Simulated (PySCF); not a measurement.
Geometry relaxation, with input and output: C4H4F2Si

- system: C4H4F2Si
- method: PBE0-D3(BJ)/def2-SVP geometry optimisation, gas phase (PySCF 2.14.0)

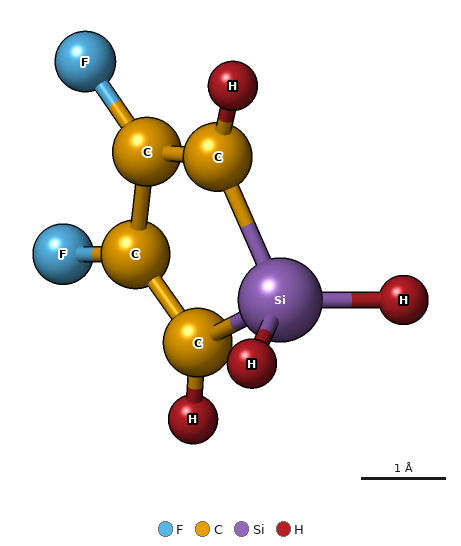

**Figure 1.** The starting structure (ball-and-stick view, seen at a tilt). Bond lengths as drawn: C–C 1.33 to 1.47 Å, C–F 1.35 to 1.37 Å, C–H 1.08 Å, C–Si 1.84 to 1.86 Å and H–Si 1.46 to 1.49 Å.

**The input**
```
{"job": {"xc": "PBE0", "basis": "def2-SVP", "d3": "d3bj", "grid": 1, "shake": 0.01, "kind": "geom"}, "charge": 0, "multiplicity": 1}
F      2.533740    -0.806120     0.036100
C      1.208590    -0.448940     0.033340
C      0.200660    -1.269940     0.363200
Si    -1.366950    -0.318080     0.207820
C     -0.458590     1.207840    -0.349420
C      0.839630     0.920760    -0.356150
F      1.827140     1.769980    -0.698570
H      0.418530    -2.278200     0.666470
H     -2.262100    -0.851030    -0.821320
H     -2.077060    -0.139110     1.503950
H     -0.825480     2.187000    -0.601070
```

The first line tells a small driver script what to run in PySCF; the rest is the geometry in Å.

Launched with:
```bash
OMP_NUM_THREADS=1 python <driver script> task.json out
```

**What the program printed**
```
step   0  E = -643.11625956  max force = 0.036494
step   1  E = -643.11908876  max force = 0.011988
step   2  E = -643.12051511  max force = 0.005854
step   3  E = -643.12089699  max force = 0.004348
step   4  E = -643.12111985  max force = 0.000749
step   5  E = -643.12116224  max force = 0.000771
step   6  E = -643.12119463  max force = 0.000931
step   7  E = -643.12120229  max force = 0.000466
step   8  E = -643.12120664  max force = 0.000395
optimisation converged
```

**Trajectory as extended XYZ (Å, eV, eV/Å), 9 frames, from step=0 to step=8**
```
11
Properties=species:S:1:pos:R:3:forces:R:3 step=0 energy=-17500.08479
F     2.5337   -0.8061    0.0361   -1.8766   0.7124  -0.0655
C     1.2086   -0.4489    0.0333    1.5495  -0.9199   0.1364
C     0.2007   -1.2699    0.3632    0.7242  -0.1438   0.0642
Si   -1.3670   -0.3181    0.2078    0.1475   0.3550   0.2026
C    -0.4586    1.2078   -0.3494   -0.4582   0.2334   0.0901
C     0.8396    0.9208   -0.3562    1.2122   0.7513  -0.4102
F     1.8271    1.7700   -0.6986   -0.6885  -0.7247   0.3040
H     0.4185   -2.2782    0.6665    0.0116  -0.5973   0.1586
H    -2.2621   -0.8510   -0.8213   -0.3862  -0.1904  -0.3096
H    -2.0771   -0.1391    1.5039   -0.0754  -0.0033   0.0174
H    -0.8255    2.1870   -0.6011   -0.1600   0.5273  -0.1881
11
Properties=species:S:1:pos:R:3:forces:R:3 step=1 energy=-17500.16178
F     2.4221   -0.7317   -0.5548    0.3012  -0.3179   0.3732
C     1.2064   -0.4587   -0.1242   -0.1182   0.5007  -0.6165
C     0.3113   -1.2920    0.4160    0.0090  -0.0799   0.1686
Si   -1.2875   -0.3152    0.4398   -0.0759   0.0408  -0.0296
C    -0.5121    1.2501   -0.2317   -0.0552  -0.0139   0.1496
C     0.7705    0.9312   -0.4367   -0.1041  -0.2064  -0.1781
F     1.6922    1.7113   -0.9659    0.1446   0.1580   0.0255
H     0.5482   -2.3282    0.6612   -0.0681  -0.0079  -0.0831
H    -2.2820   -0.8840   -0.5247    0.0253  -0.0113   0.0909
H    -1.9248   -0.1512    1.7738   -0.0272  -0.0227   0.0741
H    -0.9115    2.2374   -0.4673   -0.0313  -0.0393   0.0254
11
Properties=species:S:1:pos:R:3:forces:R:3 step=2 energy=-17500.20059
F     2.4537   -0.7776   -0.4194    0.1058   0.2558  -0.1026
C     1.1995   -0.4469   -0.1593    0.2125  -0.2886   0.0419
C     0.3005   -1.2890    0.3685   -0.2668   0.1959   0.0073
Si   -1.2940   -0.3128    0.4417    0.0189  -0.1011  -0.1741
C    -0.5133    1.2398   -0.2545    0.0622   0.1907  -0.0633
C     0.7731    0.9416   -0.4904   -0.0247  -0.3010   0.2350
F     1.7053    1.7510   -0.9624   -0.1095  -0.0556  -0.0336
H     0.5371   -2.3256    0.6090    0.0377   0.0313   0.0134
H    -2.3191   -0.8843   -0.4822   -0.0529   0.0208   0.0445
H    -1.8880   -0.1551    1.8012    0.0444   0.0262   0.0003
H    -0.9220    2.2277   -0.4667   -0.0276   0.0256   0.0312
11
Properties=species:S:1:pos:R:3:forces:R:3 step=3 energy=-17500.21099
F     2.4889   -0.7292   -0.4078   -0.2236  -0.0462   0.0271
C     1.2146   -0.4618   -0.1641   -0.1047   0.1642   0.0860
C     0.2953   -1.2892    0.3551    0.1767  -0.1721  -0.0522
Si   -1.2993   -0.3141    0.4333    0.0018   0.0294  -0.1557
C    -0.5172    1.2400   -0.2555    0.0425  -0.0890   0.0137
C     0.7645    0.9177   -0.4869    0.0469   0.1328   0.0671
F     1.6938    1.7285   -0.9607    0.0231   0.0435  -0.0769
H     0.5267   -2.3245    0.6035   -0.0031  -0.0314   0.0567
H    -2.3418   -0.8787   -0.4739   -0.0334  -0.0085   0.0285
H    -1.8750   -0.1536    1.8007    0.0509  -0.0137   0.0055
H    -0.9176    2.2338   -0.4579    0.0229  -0.0090   0.0002
11
Properties=species:S:1:pos:R:3:forces:R:3 step=4 energy=-17500.21705
F     2.4760   -0.7288   -0.4100    0.0076  -0.0075   0.0172
C     1.2088   -0.4533   -0.1555   -0.0139   0.0136   0.0113
C     0.2996   -1.2949    0.3572    0.0106  -0.0023  -0.0384
Si   -1.2958   -0.3194    0.4232   -0.0289  -0.0114  -0.0322
C    -0.5178    1.2421   -0.2524   -0.0134  -0.0279   0.0385
C     0.7651    0.9278   -0.4785    0.0157   0.0255  -0.0311
F     1.6890    1.7350   -0.9701    0.0227   0.0104   0.0113
H     0.5366   -2.3284    0.6112    0.0009   0.0104   0.0069
H    -2.3427   -0.8832   -0.4802   -0.0112   0.0065   0.0163
H    -1.8656   -0.1634    1.7925    0.0131  -0.0050   0.0197
H    -0.9204    2.2354   -0.4518   -0.0033  -0.0125  -0.0196
11
Properties=species:S:1:pos:R:3:forces:R:3 step=5 energy=-17500.21820
F     2.4806   -0.7200   -0.3956    0.0250  -0.0025   0.0025
C     1.2099   -0.4487   -0.1555    0.0084  -0.0015   0.0101
C     0.2999   -1.2957    0.3463   -0.0007  -0.0050  -0.0207
Si   -1.2978   -0.3246    0.4193   -0.0002  -0.0180  -0.0329
C    -0.5207    1.2369   -0.2566   -0.0004   0.0397   0.0122
C     0.7654    0.9319   -0.4793   -0.0145  -0.0094   0.0087
F     1.6896    1.7450   -0.9614   -0.0182  -0.0130   0.0166
H     0.5405   -2.3276    0.6028    0.0061   0.0050   0.0045
H    -2.3539   -0.8862   -0.4741   -0.0083   0.0062   0.0102
H    -1.8542   -0.1710    1.7952    0.0140  -0.0004   0.0069
H    -0.9264    2.2288   -0.4556   -0.0112  -0.0010  -0.0181
11
Properties=species:S:1:pos:R:3:forces:R:3 step=6 energy=-17500.21909
F     2.4927   -0.6950   -0.3641    0.0229   0.0339  -0.0249
C     1.2135   -0.4383   -0.1537    0.0243  -0.0385   0.0166
C     0.3053   -1.3009    0.3228   -0.0479   0.0209   0.0095
Si   -1.2972   -0.3376    0.4078   -0.0036  -0.0204  -0.0140
C    -0.5329    1.2319   -0.2653    0.0124   0.0054   0.0146
C     0.7583    0.9391   -0.4754    0.0020   0.0104   0.0246
F     1.6815    1.7643   -0.9381   -0.0181  -0.0083  -0.0028
H     0.5553   -2.3291    0.5846    0.0075   0.0000  -0.0008
H    -2.3720   -0.8954   -0.4643   -0.0024  -0.0023  -0.0038
H    -1.8250   -0.1904    1.7966    0.0078   0.0008  -0.0078
H    -0.9466    2.2203   -0.4653   -0.0050  -0.0020  -0.0113
11
Properties=species:S:1:pos:R:3:forces:R:3 step=7 energy=-17500.21929
F     2.5012   -0.6708   -0.3558    0.0020   0.0046  -0.0019
C     1.2179   -0.4297   -0.1507    0.0061  -0.0040  -0.0068
C     0.3115   -1.3014    0.3135    0.0004   0.0039   0.0154
Si   -1.2973   -0.3492    0.4010    0.0127  -0.0045   0.0046
C    -0.5412    1.2268   -0.2651    0.0022   0.0240   0.0065
C     0.7536    0.9457   -0.4687   -0.0089  -0.0084   0.0070
F     1.6716    1.7789   -0.9269   -0.0164  -0.0051   0.0059
H     0.5685   -2.3276    0.5764    0.0046  -0.0037  -0.0074
H    -2.3765   -0.9079   -0.4648    0.0069  -0.0050  -0.0092
H    -1.8147   -0.2078    1.7943   -0.0029  -0.0023  -0.0074
H    -0.9617    2.2119   -0.4677   -0.0067   0.0005  -0.0069
11
Properties=species:S:1:pos:R:3:forces:R:3 step=8 energy=-17500.21941
F     2.5092   -0.6433   -0.3515   -0.0109  -0.0074   0.0112
C     1.2227   -0.4179   -0.1481   -0.0054   0.0181  -0.0158
C     0.3227   -1.3006    0.3079    0.0203  -0.0048   0.0143
Si   -1.2947   -0.3635    0.3956    0.0088   0.0082   0.0178
C    -0.5527    1.2230   -0.2617   -0.0044   0.0045  -0.0006
C     0.7452    0.9543   -0.4608   -0.0058  -0.0084  -0.0090
F     1.6558    1.7972   -0.9148   -0.0007   0.0061   0.0036
H     0.5888   -2.3252    0.5680    0.0017  -0.0028  -0.0090
H    -2.3704   -0.9272   -0.4713    0.0103  -0.0069  -0.0110
H    -1.8106   -0.2310    1.7902   -0.0107  -0.0062  -0.0051
H    -0.9829    2.2031   -0.4679   -0.0031  -0.0004   0.0036
```

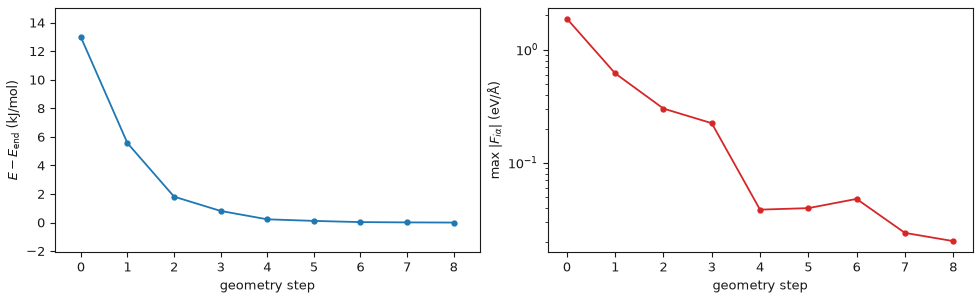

**Figure 2.** Progress of the relaxation, step by step (steps are counted from 0).

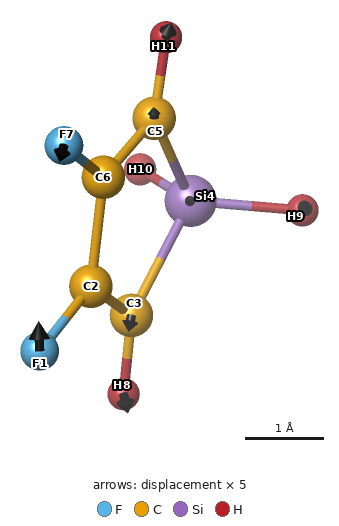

**Figure 3.** The starting structure with the displacements as black arrows, magnified 5 times (ball-and-stick view, seen at a tilt). The two geometries are laid on each other by the best rigid fit. The atom that moves furthest after the best rigid fit is F1 (0.079 Å). Largest moves by element: F 0.079 Å, H 0.056 Å, C 0.044 Å, Si 0.018 Å. Among the contacts that change: F1–C2 1.372 → 1.322 Å, C3–Si4 1.841 → 1.871 Å, Si4–H9 1.464 → 1.492 Å, C6–F7 1.347 → 1.321 Å. Among the angles that change: F1–C2–C6 119.0° → 116.0°, C2–C3–H8 119.4° → 122.4°, H9–Si4–H10 111.3° → 109.1°. After 8 geometry steps the energy has fallen by 13.0 kJ/mol. Largest force component: 1.9 eV/Å at the start, 0.02 eV/Å at the end. (Atoms are counted from 1 in the order of the input.)

**Results in brief**

```tsv
quantity	value
outcome	converged
total energy	−643.121207 hartree
dipole moment	1.64 D
point group	C2v
hardware	1 CPU thread, shared host
wall time	57 s
peak memory	0.51 GiB
```

Hardware used: one thread of Arm Neoverse V1. The machine was shared with other jobs.
